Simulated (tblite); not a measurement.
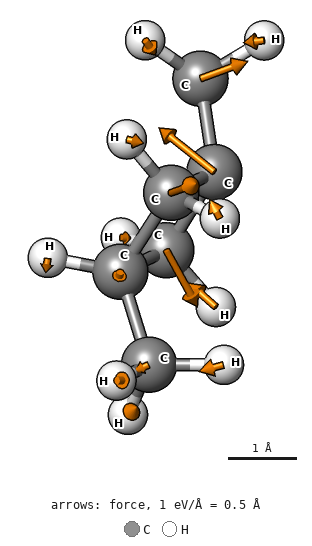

Starting geometry of C$_{6}$H$_{11}$ (multiplicity 2) with the computed forces as orange arrows. Style: ball-and-stick. Shown from a free direction.

These are results of tblite 0.8.0, GFN2-xTB geometry optimisation, gas phase, not measurements. 

> Is this structure relaxed? If not, where do the atoms go?

It isn't relaxed: the largest force vector, on a C atom, is 2.31 eV/Å. The final displacements have little in common with the starting forces (cosine between the two patterns 0.21). An H atom moves most after the best rigid fit: 0.74 Å. Largest moves by element: H 0.74 Å, C 0.39 Å. Among the contacts that change: C–C 1.505 → 1.546 Å, C–H 1.132 → 1.095 Å, C–C 1.504 → 1.474 Å, C–C 1.528 → 1.546 Å. Among the angles between lasting bonds that change: C–C–C 117.5° → 131.1°, C–C–C 119.2° → 131.5°, C–C–H 107.1° → 114.2°. Over 95 geometry steps the energy falls by 51.4 kJ/mol.

Timing: the GFN2-xTB geometry optimisation behind this (17 atoms in its input) took 0.47 s (wall time) on one thread of Intel Xeon at 2.6 GHz, with a peak memory of 0.18 GiB. The host was shared, so the time is rough.
